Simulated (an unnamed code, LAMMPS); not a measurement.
# How settings change the result for amorphous Si (128 atoms), part 3 of 3

Aim: see how far forces, energy and pressure of amorphous Si (128 atoms) move when the settings change, and what each change costs. A setting counts as converged where the r.m.s. difference of forces stays under 1 % of the r.m.s. force.

unnamed code; Kohn-Sham DFT, PBE, PAW (set soft_2), plane waves.

The cell: 128 Si. The quench rate of 50 K/ps far exceeds what a furnace or splat quench reaches. The network of bonds at the start is that of the classical potential that made the cell. The Brillouin zone is sampled at Γ only, in a cell whose shortest periodic width is 14 Å.

So far. Step 8 (Functional PBEsol): Forces differ from the reference by 21 meV/Å r.m.s., 3.9 % of their size; the pressure by -1.9 GPa. Step 9 (With basis.xc_grid = 1): Forces differ from the reference by 0.66 meV/Å r.m.s., 0.12 % of their size, well within a tolerance of 1 %.

## Step 11: The reference in detail (continued)

The levels nearest the highest filled one (over half full), pooled over k-points and spins:

```csv
level less the highest filled one (eV),occupation
-0.296,2
-0.181,2
-0.142,2
-0.0789,2
-0.0454,2
0,1.92
0.0634,0.068
0.077,0.01
0.110,0
0.199,0
0.22,0
0.272,0
```

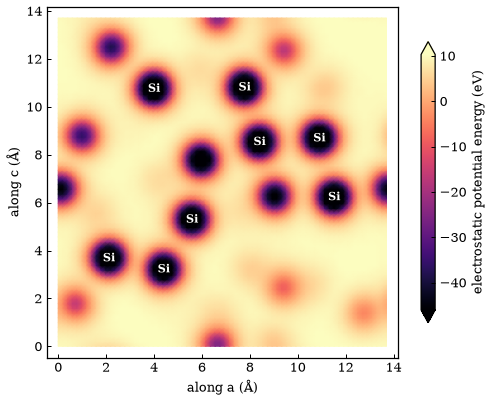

Electrostatic potential energy in the ac plane at fractional y = 0.389, with atoms of Si within 0.2 Å of it. With pseudopotentials it is smooth inside the atoms' cores, unlike the true potential. The map starts off the cell's origin, so that atoms lie inside it.

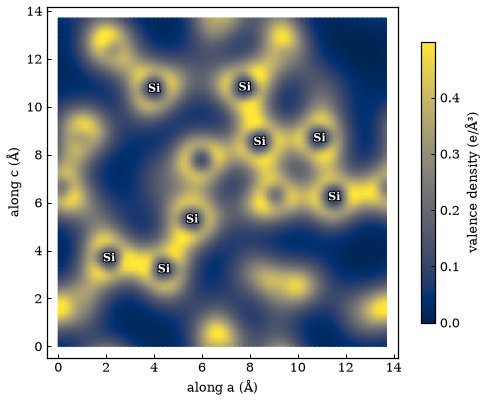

Valence density in the ac plane at fractional y = 0.389, with atoms of Si within 0.2 Å of it. It is the smooth field of the valence electrons, not physical close to the nuclei. The map starts off the cell's origin, so that atoms lie inside it.

Löwdin charges run from -0.05 to +0.13 e, about a mean that is the spilled charge alone. Within 0.4 eV of the Fermi level the largest share is Si p (81 % of the projected weight).

## Step 12: Structure statistics

These statistics describe the geometry on which the runs were made.

Density 2.32 g/cm³, 20.11 Å³ an atom.

Pair distribution function in bins of 0.2 Å:

```csv
r (Å),total
2.20,0.34
2.40,4.48
2.60,0.93
2.80,0.02
3.00,0.36
3.20,0.53
3.40,0.83
3.60,1.18
3.80,1.64
4.00,1.75
4.20,1.15
4.40,0.74
4.60,0.83
4.80,0.90
5.00,0.79
5.20,0.85
5.40,0.93
5.60,1.07
5.80,1.07
6.00,1.03
6.20,1.10
6.40,1.01
6.60,0.99
6.80,0.92
```

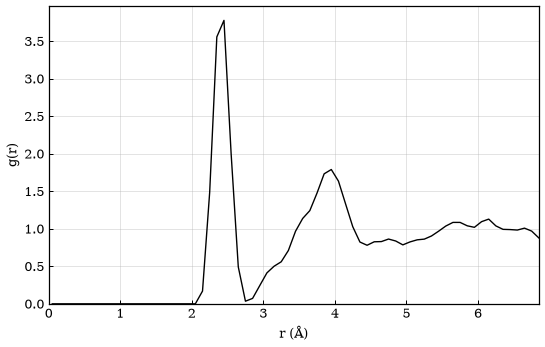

Pair distribution functions, lightly smoothed.

Bonds by pair of elements; cutoffs follow the first minimum of g(r), held within bounds set by covalent radii, and pairs that aren't listed don't count as bonded:

```csv
pair A-B,cutoff (Å),bonds,mean length (Å),spread (Å),shortest (Å),B about A,A about B
Si-Si,2.77,269,2.42,0.076,2.23,4.20,4.20
```

How many atoms have how many bonded neighbours:

```csv
element,mean,3,4,5
Si,4.20,1,100,27
```

Rings of the network by King's shortest-path rule, up to 12 atoms, one path for each pair of neighbours; H, halogens, alkali and alkaline-earth atoms are left out, and the last column divides by all other atoms, bonded or not:

```csv
ring size (atoms),rings,per network atom
3,8,0.062
4,17,0.133
5,79,0.617
6,117,0.914
7,59,0.461
8,17,0.133
```

The first peak of g(r) lies near 2.4 Å. By these cutoffs 78 % of Si atoms have 4 bonded neighbours. Rings of 6 atoms are the most common (39 % of those counted); sizes run from 3 to 8.

A closer look about Si25, picked at random: 8 atoms, nearest first, numbered in the order of the input, with positions taken from that point.

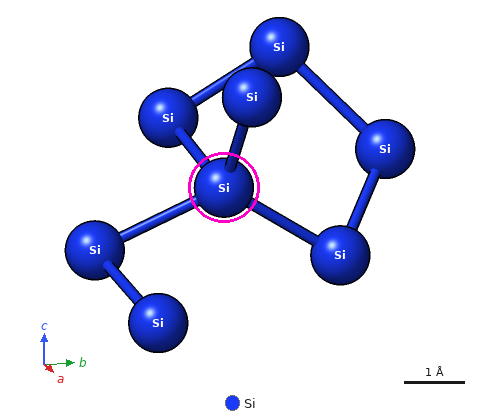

The atoms of the table, within 3.4 Å (arrows a, b, c point along x, y, z); some may hide others; the central atom is ringed.

```csv
atom,x,y,z,distance (Å),bonds,Löwdin charge (e),Fx,Fy,Fz (eV/Å)
Si25,0.00,0.00,0.00,0.00,4,0.07,-0.62,-0.53,0.37
Si90,1.42,0.15,1.84,2.33,4,0.01,0.22,0.37,-0.60
Si109,-0.01,2.02,-1.27,2.39,4,0.03,0.65,-0.22,-0.44
Si50,-2.25,-0.43,0.76,2.42,4,0.06,0.57,-1.11,-0.47
Si74,-0.30,-2.17,-1.04,2.42,4,0.04,0.08,0.24,-0.59
Si11,1.93,-1.59,-1.86,3.12,4,0.04,0.13,0.70,0.48
Si57,-2.27,1.50,1.88,3.31,4,0.11,0.08,1.58,-0.01
Si19,-1.35,3.11,0.24,3.40,4,0.06,-0.68,-0.66,0.30
```

The column of bonds counts only the pairs Si-Si within 2.77 Å; other neighbours, such as metal atoms beside each other in a compound, aren't counted, and periodic images can show an atom twice.

## Step 13: What came out

| Property | Result |
| --- | --- |
| free energy per atom | -635.4125 eV/atom |
| pressure | -0.3222 GPa |
| r.m.s. force component | 0.5391 eV/Å |
| wall time of the 5 DFT runs | 5.1 min |

**Reading.** No finished run tests a higher cutoff or a denser k-mesh on its own, so convergence there is open, and in a cell without a clear gap sampling can be the largest error. Of the numerical variants, basis.xc_grid = 1 (0.12 %) stays within 1 % of the reference. Among the changes of functional, dispersion, potentials or spin set against this reference, functional r2SCAN (500 eV) moves the forces most, by 93 meV/Å r.m.s. (17 %).

Counting bands leaves a spacing of only 0.063 eV (at Γ alone), which the smearing bridges: 2 levels are partly filled by over 2 %, so a gap, if any, is small at this level. By these cutoffs 78 % of Si atoms have 4 bonded neighbours.

Caveats: The force components of 0.54 eV/Å r.m.s. hold both thermal displacement and the mismatch between the potential that made the cell and DFT. The pressure of a single frame lacks the kinetic term.

Calculation beside experiment:

```csv
quantity,measured,this cell,difference,method of the measurement
number of Si about Si,3.9,4.20,+7.8 %,X-ray diffraction
```

The cell differs from the measured neighbour counts by up to 7.8 %. The network comes from the model that made the cell; DFT did not move the atoms, so distances and counts test that model. Our coordination numbers hang on a cutoff, and experiments count neighbours in their own ways.

Wall times in the study that this comes from, which may hold more runs than are used here (Si, 128 atoms), on shared hosts:

| program | run | level | k-mesh | cutoff | hardware | runs | wall time |
| --- | --- | --- | --- | --- | --- | --- | --- |
| unnamed code | SCF and DOS | PBE | 1×1×1 | 420 eV | 4 threads of Arm Neoverse V1 | 2 | 44 to 48 s each |
| unnamed code | SCF and DOS | r2SCAN | 1×1×1 | 500 eV | 4 threads of Arm Neoverse V1 | 1 | 2.1 min |
| unnamed code | SCF and DOS | LDA | 1×1×1 | 420 eV | 4 threads of Arm Neoverse V1 | 1 | 43 s |
| unnamed code | SCF and DOS | PBEsol | 1×1×1 | 420 eV | 4 threads of Arm Neoverse V1 | 1 | 44 s |

[Logs are printed without paths, hosts, clocks, repeated set-up lines and the standing remarks that a program may print on its own settings, such as how far it seeks lower states.]

[Hosts, paths, dates, database ids (printed as entryN), source tags and the programs' standing remarks are cut or masked in the printed files.]
